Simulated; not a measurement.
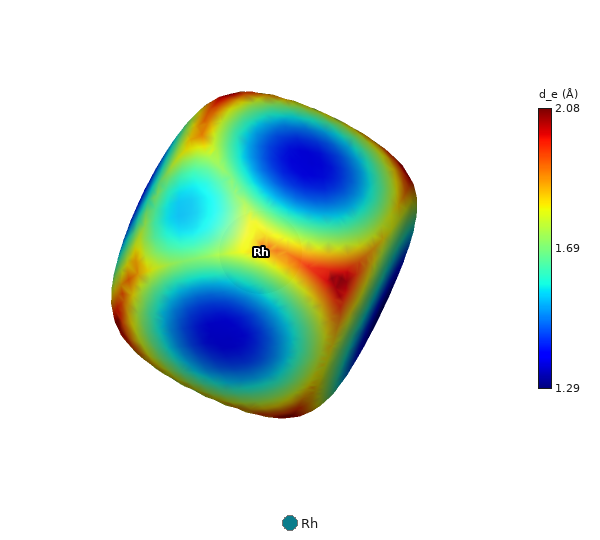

Hirshfeld surface computed for one Rh atom in TeRh$_{2}$S (P-6m2, No. 187), coloured by d_e.

The surface is where the fragment's share of the procrystal density (the sum of the densities of spherically averaged neutral Hartree-Fock atoms) equals one half. d_i and d_e are the distances from the surface to the nearest nucleus inside and outside. From Rb on the atoms have core potentials, so only their outer electrons count.

Origin of the cell: coordinates from a relaxation with DFT PBEsol, scalar-relativistic, plane waves, PAW; the starting structure was generated, so it need not be a known form of this composition.

Space group P-6m2 (No. 187). a = 3.768 Å, b = 3.768 Å, c = 5.581 Å, α = 90.00°, β = 90.00°, γ = 120.00°
```json
{"atom": "Te", "site": "1d", "symmetry": "-6m2", "x": "0.3333", "y": "0.6667", "z": "0.5000"}
{"atom": "Rh", "site": "2i", "symmetry": "3m.", "x": "0.6667", "y": "0.3333", "z": "0.7600"}
{"atom": "S", "site": "1a", "symmetry": "-6m2", "x": "0.0000", "y": "0.0000", "z": "0.0000"}
```

What is the shortest distance from the fragment to an atom outside it?

Answer. Rh–S, 2.55 Å.

How is the surface shared among contacts (nearest atom inside ··· nearest atom outside)?

Answer. Rh···S 46 %, Rh···Te 42 %, Rh···Rh 12 %. The surface faces 8 neighbours with more than 2 % of its area each: 3 Te + 3 S + 2 Rh.

Give the size and shape of the surface.

Answer. It encloses about 11.1 Å³, has an area of about 25 Å² and a globularity of 0.98 (1 for a sphere).

Run time: the PBEsol cell relaxation behind this (4 atoms in its input) took 48 s (wall time) on one thread of Intel Xeon 6975P-C (Granite Rapids), with a peak memory of 0.53 GiB. Command: `dft run input.yaml --threads 1 --pin off --max-ram 3072MiB --backend cpu --events-out ev --progress --plain --runs-dir out`. The host was shared, so the time is rough. The program was a development build.
